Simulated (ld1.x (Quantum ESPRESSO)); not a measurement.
**Run report: Ti, pseudopotential generation (part 1 of 2)**

- system: titanium (Ti, Z = 22), core [Ne], reference valence 3s2 3p6 3d2 4s1.5 4p0.5, valence charge 12.
- method: PAW potential, PBE, scalar-relativistic, made with ld1.x (Quantum ESPRESSO) 7.5

## Output
```
     Program LD1 v.7.5
     --------------------------- All-electron run ----------------------------

     Ti
     scalar relativistic calculation

     atomic number is 22.00
     dft =PBE   lsd =0 sic =0 latt =0  beta=0.20 tr2=1.0E-14
     Exchange-correlation= PBE
                           (   1   4   3   4   0   0   0)
     mesh =1177 r(mesh) = 100.37945 a.u. xmin = -7.00 dx = 0.01250
     1 Ry =  13.60569312 eV, c = 137.03599908

     n l     nl                  e(Ry)          e(Ha)          e(eV)
     1 0     1S 1( 2.00)      -357.9076      -178.9538     -4869.5807
     2 0     2S 1( 2.00)       -39.5131       -19.7566      -537.6036
     2 1     2P 1( 6.00)       -32.7016       -16.3508      -444.9278
     3 0     3S 1( 2.00)        -4.6539        -2.3270       -63.3202
     3 1     3P 1( 6.00)        -2.9067        -1.4533       -39.5474
     3 2     3D 1( 2.00)        -0.3595        -0.1797        -4.8912
     4 0     4S 1( 1.50)        -0.3575        -0.1788        -4.8647
     4 1     4P 1( 0.50)        -0.1314        -0.0657        -1.7875

     final scf error:  3.9E-15 reached in  24 iterations

     Etot =   -1707.019498 Ry,    -853.509749 Ha,  -23225.183448 eV

     Ekin =    1721.390441 Ry,     860.695220 Ha,   23420.710078 eV
     Encl =   -4057.243368 Ry,   -2028.621684 Ha,  -55201.608188 eV
     Eh   =     712.633990 Ry,     356.316995 Ha,    9695.879379 eV
     Exc  =     -83.800561 Ry,     -41.900281 Ha,   -1140.164718 eV

     normalization and overlap integrals

     s(1S/1S) =  1.000000  <r> =   0.0696  <r2> =    0.0065  r(max) =   0.0455
     s(2S/2S) =  1.000000  <r> =   0.3249  <r2> =    0.1249  r(max) =   0.2682
     s(2P/2P) =  1.000000  <r> =   0.2899  <r2> =    0.1037  r(max) =   0.2196
     s(3S/3S) =  1.000000  <r> =   1.0070  <r2> =    1.1699  r(max) =   0.8685
     s(3P/3P) =  1.000000  <r> =   1.0858  <r2> =    1.3898  r(max) =   0.9016
     s(3D/3D) =  1.000000  <r> =   1.5932  <r2> =    3.4414  r(max) =   0.9841
     s(4S/4S) =  1.000000  <r> =   3.4753  <r2> =   13.9212  r(max) =   2.8834
     s(4P/4P) =  1.000000  <r> =   4.7613  <r2> =   26.7004  r(max) =   3.7489

     ------------------------ End of All-electron run ------------------------

     --------------------- Generating PAW atomic setup --------------------

      Generating local potential from pseudized AE potential:
      Matching radius rcloc =   2.2000

      Local pseudo, rcloc= 2.190 Estimated cut-off energy=     5.11 Ry

      Computing core charge for nlcc:

       r > 0.52 : true rho core
      Core charge pseudized with two Bessel functions
      Integrated core pseudo-charge :   6.26
      Wfc-us  3S rcutus= 2.136  Estimated cut-off energy=    12.56 Ry
      Wfc-us  4S rcutus= 2.136  Estimated cut-off energy=    25.93 Ry
      Wfc-us  3P rcutus= 2.032  Estimated cut-off energy=    20.82 Ry
      Wfc-us  4P rcutus= 2.032  Estimated cut-off energy=    39.53 Ry
      Wfc-us  3D rcutus= 2.246  Estimated cut-off energy=    23.02 Ry
      Wfc-us  3D rcutus= 2.246  Estimated cut-off energy=    41.54 Ry

     Required augmentation: PSQ   radius:    2.250000

     Q pseudized with Bessel functions
     Expected ecutrho=     144.4592 due to l1=  2   l2=  2

     Estimated PAW energy = -183.096783 Ryd

     The PAW screened D coefficients
    -2.49650     0.90660     0.00000     0.00000     0.00000     0.00000
     0.90660     0.29255     0.00000     0.00000     0.00000     0.00000
     0.00000     0.00000    -2.61024    -0.33389     0.00000     0.00000
     0.00000     0.00000    -0.33389    -0.65310     0.00000     0.00000
     0.00000     0.00000     0.00000     0.00000    -0.79183    -0.65841
     0.00000     0.00000     0.00000     0.00000    -0.65841    -1.94949

     The PAW descreened D coefficients (US)
    -0.45024    -0.75760     0.00000     0.00000     0.00000     0.00000
    -0.75760    -2.26217     0.00000     0.00000     0.00000     0.00000
     0.00000     0.00000     0.25405    -0.76031     0.00000     0.00000
     0.00000     0.00000    -0.76031    -1.61892     0.00000     0.00000
     0.00000     0.00000     0.00000     0.00000     1.47841     0.50213
     0.00000     0.00000     0.00000     0.00000     0.50213    -1.91852

     ------------------- End of pseudopotential generation -------------------

     --------------------------- All-electron run ----------------------------

     Ti
     scalar relativistic calculation

     atomic number is 22.00
     dft = SLA  PW   PBX  PBC   lsd =0 sic =0 latt =0  beta=0.20 tr2=1.0E-14
     Exchange-correlation=  SLA  PW   PBX  PBC
                           (   1   4   3   4   0   0   0)
     mesh =1177 r(mesh) = 100.37945 a.u. xmin = -7.00 dx = 0.01250
     1 Ry =  13.60569312 eV, c = 137.03599908

     n l     nl                  e(Ry)          e(Ha)          e(eV)
     1 0     1S 1( 2.00)      -357.9076      -178.9538     -4869.5807
     2 0     2S 1( 2.00)       -39.5131       -19.7566      -537.6036
     2 1     2P 1( 6.00)       -32.7016       -16.3508      -444.9278
     3 0     3S 1( 2.00)        -4.6539        -2.3270       -63.3202
     3 1     3P 1( 6.00)        -2.9067        -1.4533       -39.5474
     3 2     3D 1( 2.00)        -0.3595        -0.1797        -4.8912
     4 0     4S 1( 1.50)        -0.3575        -0.1788        -4.8647
     4 1     4P 1( 0.50)        -0.1314        -0.0657        -1.7875

     final scf error:  3.9E-15 reached in  24 iterations

     Etot =   -1707.019498 Ry,    -853.509749 Ha,  -23225.183448 eV

     Ekin =    1721.390441 Ry,     860.695220 Ha,   23420.710078 eV
     Encl =   -4057.243368 Ry,   -2028.621684 Ha,  -55201.608188 eV
     Eh   =     712.633990 Ry,     356.316995 Ha,    9695.879379 eV
     Exc  =     -83.800561 Ry,     -41.900281 Ha,   -1140.164718 eV

     normalization and overlap integrals

     s(1S/1S) =  1.000000  <r> =   0.0696  <r2> =    0.0065  r(max) =   0.0455
     s(2S/2S) =  1.000000  <r> =   0.3249  <r2> =    0.1249  r(max) =   0.2682
     s(2P/2P) =  1.000000  <r> =   0.2899  <r2> =    0.1037  r(max) =   0.2196
     s(3S/3S) =  1.000000  <r> =   1.0070  <r2> =    1.1699  r(max) =   0.8685
     s(3P/3P) =  1.000000  <r> =   1.0858  <r2> =    1.3898  r(max) =   0.9016
     s(3D/3D) =  1.000000  <r> =   1.5932  <r2> =    3.4414  r(max) =   0.9841
     s(4S/4S) =  1.000000  <r> =   3.4753  <r2> =   13.9212  r(max) =   2.8834
     s(4P/4P) =  1.000000  <r> =   4.7613  <r2> =   26.7004  r(max) =   3.7489

     ------------------------ End of All-electron run ------------------------

     Computing logarithmic derivative in   2.43568
     Computing logarithmic derivative in   2.43568
     Computing the partial wave expansion
     R is outside the sphere for l=    0 j= 0.00
     R is outside the sphere for l=    0 j= 0.00
     R is outside the sphere for l=    1 j= 0.00
     R is outside the sphere for l=    1 j= 0.00
     R is outside the sphere for l=    2 j= 0.00
     R is outside the sphere for l=    2 j= 0.00

     ---------------------- Testing the pseudopotential ----------------------

     Ti
     scalar relativistic calculation

     atomic number is 22.00   valence charge is 12.00
     dft = SLA  PW   PBX  PBC   lsd =0 sic =0 latt =0  beta=0.20 tr2=1.0E-14
     mesh =1177 r(mesh) = 100.37945 xmin = -7.00 dx = 0.01250

     n l     nl             e AE (Ry)        e PS (Ry)    De AE-PS (Ry)
     1 0     3S   1( 2.00)       -4.65395       -4.65392       -0.00003
     2 1     3P   1( 6.00)       -2.90668       -2.90665       -0.00003
     3 2     3D   1( 2.00)       -0.35950       -0.35948       -0.00002
     2 0     4S   1( 1.50)       -0.35755       -0.35754       -0.00000
     3 1     4P   1( 0.50)       -0.13138       -0.13138       -0.00000

     eps = 4.8E-17  iter =  6

     Etot =   -1707.019498 Ry,    -853.509749 Ha,  -23225.183448 eV
     Etotps =  -183.096780 Ry,     -91.548390 Ha,   -2491.158599 eV

     Ekin =     136.824281 Ry,      68.412141 Ha,    1861.589183 eV
     Encl =    -328.553345 Ry,    -164.276672 Ha,   -4470.195982 eV
     Ehrt =      92.432909 Ry,      46.216455 Ha,    1257.613800 eV
     Ecxc =     -83.800626 Ry,     -41.900313 Ha,   -1140.165600 eV
     (Ecc =     -24.073865 Ry,     -12.036933 Ha,    -327.541623 eV)

     ---------------------- End of pseudopotential test ----------------------
```

## Output of the test run (extracts)
```
     ---------------------- Testing the pseudopotential ----------------------

     Ti
     scalar relativistic calculation

     atomic number is 22.00   valence charge is 12.00
     dft =SLA  PW   PBX  PBC   lsd =0 sic =0 latt =0  beta=0.20 tr2=1.0E-14
     mesh =1177 r(mesh) = 100.37945 xmin = -7.00 dx = 0.01250

     n l     nl             e AE (Ry)        e PS (Ry)    De AE-PS (Ry)
     1 0     3S   1( 2.00)       -4.65395       -4.65392       -0.00003
     2 1     3P   1( 6.00)       -2.90668       -2.90665       -0.00003
     3 2     3D   1( 2.00)       -0.35950       -0.35948       -0.00002
     2 0     4S   1( 1.50)       -0.35755       -0.35754       -0.00000
     3 1     4P   1( 0.50)       -0.13138       -0.13138       -0.00000

     eps = 4.7E-17  iter =  6

     Etot =   -1707.019498 Ry,    -853.509749 Ha,  -23225.183448 eV
     Etotps =  -183.096780 Ry,     -91.548390 Ha,   -2491.158599 eV

     Ekin =     136.824281 Ry,      68.412141 Ha,    1861.589183 eV
     Encl =    -328.553345 Ry,    -164.276672 Ha,   -4470.195982 eV
     Ehrt =      92.432909 Ry,      46.216455 Ha,    1257.613800 eV
     Ecxc =     -83.800626 Ry,     -41.900313 Ha,   -1140.165600 eV
     (Ecc =     -24.073865 Ry,     -12.036933 Ha,    -327.541623 eV)

     ---------------------- End of pseudopotential test ----------------------

     ---------------------- Testing the pseudopotential ----------------------

     Ti
     scalar relativistic calculation

     atomic number is 22.00   valence charge is 12.00
     dft =SLA  PW   PBX  PBC   lsd =0 sic =0 latt =0  beta=0.20 tr2=1.0E-14
     mesh =1177 r(mesh) = 100.37945 xmin = -7.00 dx = 0.01250

     n l     nl             e AE (Ry)        e PS (Ry)    De AE-PS (Ry)
     1 0     3S   1( 2.00)       -4.60347       -4.60481        0.00134
     2 1     3P   1( 6.00)       -2.85621       -2.85730        0.00109
     3 2     3D   1( 2.00)       -0.31302       -0.31355        0.00054
     2 0     4S   1( 2.00)       -0.32830       -0.32844        0.00015
     3 1     4P   1( 0.00)       -0.10777       -0.10758       -0.00019

     eps = 3.8E-15  iter = 14

     Etot =   -1707.131133 Ry,    -853.565567 Ha,  -23226.702321 eV
     Etotps =  -183.208506 Ry,     -91.604253 Ha,   -2492.678706 eV
     dEtot_ae =      -0.111635 Ry
     dEtot_ps =      -0.111726 Ry,   Delta E=       0.000091 Ry

     Ekin =     136.976941 Ry,      68.488470 Ha,    1863.666223 eV
     Encl =    -329.339171 Ry,    -164.669585 Ha,   -4480.887693 eV
     Ehrt =      92.990130 Ry,      46.495065 Ha,    1265.195167 eV
     Ecxc =     -83.836405 Ry,     -41.918203 Ha,   -1140.652403 eV
     (Ecc =     -24.073865 Ry,     -12.036933 Ha,    -327.541623 eV)

     ---------------------- End of pseudopotential test ----------------------

     ---------------------- Testing the pseudopotential ----------------------

     Ti
     scalar relativistic calculation

     atomic number is 22.00   valence charge is 12.00
     dft =SLA  PW   PBX  PBC   lsd =0 sic =0 latt =0  beta=0.20 tr2=1.0E-14
     mesh =1177 r(mesh) = 100.37945 xmin = -7.00 dx = 0.01250

     n l     nl             e AE (Ry)        e PS (Ry)    De AE-PS (Ry)
     1 0     3S   1( 2.00)       -5.13888       -5.13835       -0.00053
     2 1     3P   1( 6.00)       -3.39209       -3.39159       -0.00050
     3 2     3D   1( 2.00)       -0.83550       -0.83509       -0.00041
     2 0     4S   1( 1.00)       -0.76075       -0.76069       -0.00006
     3 1     4P   1( 0.00)       -0.48549       -0.48541       -0.00008

     eps = 7.9E-15  iter = 12

     Etot =   -1706.591160 Ry,    -853.295580 Ha,  -23219.355616 eV
     Etotps =  -182.668434 Ry,     -91.334217 Ha,   -2485.330662 eV
     dEtot_ae =       0.428338 Ry
     dEtot_ps =       0.428345 Ry,   Delta E=      -0.000008 Ry

     Ekin =     136.391024 Ry,      68.195512 Ha,    1855.694417 eV
     Encl =    -322.469726 Ry,    -161.234863 Ha,   -4387.424127 eV
     Ehrt =      86.932228 Ry,      43.466114 Ha,    1182.773223 eV
     Ecxc =     -83.521961 Ry,     -41.760981 Ha,   -1136.374175 eV
     (Ecc =     -24.073865 Ry,     -12.036933 Ha,    -327.541623 eV)

     ---------------------- End of pseudopotential test ----------------------

     ---------------------- Testing the pseudopotential ----------------------

     Ti
     scalar relativistic calculation

     atomic number is 22.00   valence charge is 12.00
     dft =SLA  PW   PBX  PBC   lsd =0 sic =0 latt =0  beta=0.20 tr2=1.0E-14
     mesh =1177 r(mesh) = 100.37945 xmin = -7.00 dx = 0.01250

     n l     nl             e AE (Ry)        e PS (Ry)    De AE-PS (Ry)
     1 0     3S   1( 2.00)       -5.77330       -5.77285       -0.00045
     2 1     3P   1( 6.00)       -4.02515       -4.02469       -0.00046
     3 2     3D   1( 2.00)       -1.44648       -1.44602       -0.00046
     2 0     4S   1( 0.00)       -1.24186       -1.24226        0.00040
     3 1     4P   1( 0.00)       -0.91224       -0.91195       -0.00029

     eps = 6.5E-15  iter =  9

     Etot =   -1705.593615 Ry,    -852.796807 Ha,  -23205.783315 eV
     Etotps =  -181.670815 Ry,     -90.835407 Ha,   -2471.757352 eV
     dEtot_ae =       1.425883 Ry
     dEtot_ps =       1.425965 Ry,   Delta E=      -0.000082 Ry

     Ekin =     135.397016 Ry,      67.698508 Ha,    1842.170256 eV
     Encl =    -314.198304 Ry,    -157.099152 Ha,   -4274.885700 eV
     Ehrt =      80.314693 Ry,      40.157346 Ha,    1092.737060 eV
     Ecxc =     -83.184220 Ry,     -41.592110 Ha,   -1131.778968 eV
     (Ecc =     -24.073865 Ry,     -12.036933 Ha,    -327.541623 eV)

     ---------------------- End of pseudopotential test ----------------------
```

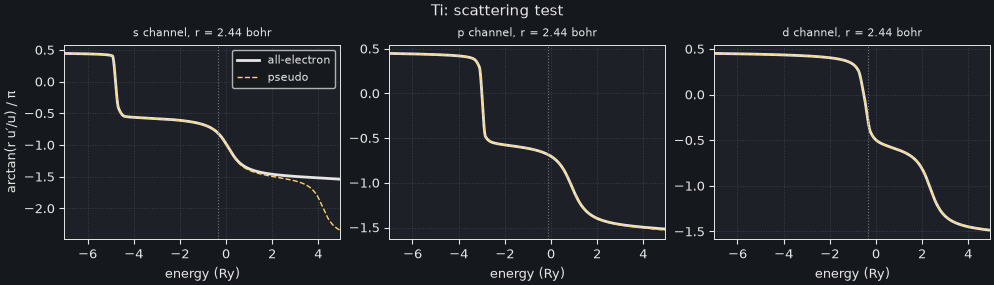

Fig. 1: Unwrapped phase arctan(r u′/u) in units of π against energy, all-electron (solid) and pseudo (dashed); the pseudo phase is matched to the all-electron one at the reference energy. Here u = r R(r). A near-vertical step is a level narrower than the spacing of the points behind the curves. The dotted line marks the reference energy of the channel.

- Ghost states: Going away from the reference energies, the phases part by more than π/2 in: s at about 4.3 Ry (above its reference energy, pseudo phase lower). Such a step is either a state that only one of the two atoms has or an ordinary level shifted in energy. The separate test gives: no ghost state below the valence levels in the s, p, d, f channels.
- Range over which the phases agree within 0.05 rad: s: up to about 0.4 Ry; p: over the whole range drawn; d: over the whole range drawn.
- First channel to depart above its reference energy: the s channel: its phase error passes 0.05 rad 0.8 Ry above its reference energy, while p stays within 0.05 rad to the top of the range.

(Continued in part 2.) Outcome of the run: generated.

Timing: the calculation behind this took 1.2 s of wall time on one thread (processor not recorded).
